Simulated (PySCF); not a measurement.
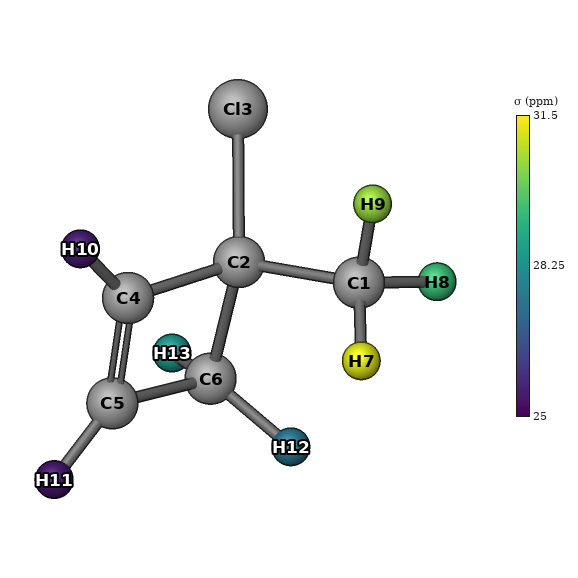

Atoms are coloured by their isotropic NMR shieldings (H only, the others grey). Geometry: a frame of a GFN2-xTB molecular-dynamics simulation, not a minimum. Method: GIAO PBE0/pcSseg-1 NMR shielding, non-relativistic, gas phase (PySCF 2.14.0).

List the isotropic NMR shieldings of the H atoms.

```csv
atom,σ (ppm)
H7,31.15
H8,29.43
H9,30.46
H10,25.54
H11,25.42
H12,27.56
H13,28.44
```

The PBE0/pcSseg-1 NMR shielding run behind this (13 atoms in its input) took 35 s on one thread (processor not recorded).
